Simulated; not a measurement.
# Layer-resolved density of states of O/W(110)

The density of states of O/W(110), projected onto the atoms of each layer (PBE-D3(BJ), 6 × 6 k-points in the plane). Symbols along the top name the layers, the dashed line is the Fermi level. The brightest or darkest 1 % of values share one colour.

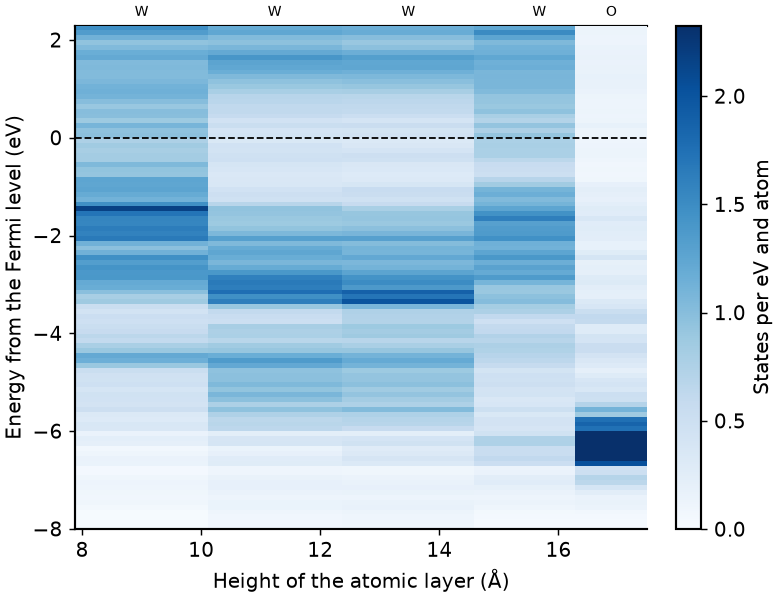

The filled O states in this window gather around −6.3 eV: 62 % of them lie within 0.75 eV of it. Within 1 eV of the Fermi level the W layer at 9.0 Å has the most states, 0.98 per eV and atom, and the O layer at 16.9 Å (one atom a cell, where full layers have four) the fewest, 0.13. There is one O atom to 28.2 Å² of surface. O sits on the upper face alone, in hollows; whether it would rather sit elsewhere isn't told here. The lower face is bare. Only some of the empty bands were computed, so the map stops below the last of them and may lack states near its top. Spin–orbit coupling is left out.

The run (relaxation of atoms and DOS, PBE-D3(BJ), W16O, 17 atoms, k-mesh 6×6×1, cutoff 420 eV) took 6.6 min on 4 threads of Arm Neoverse V1, shared host.
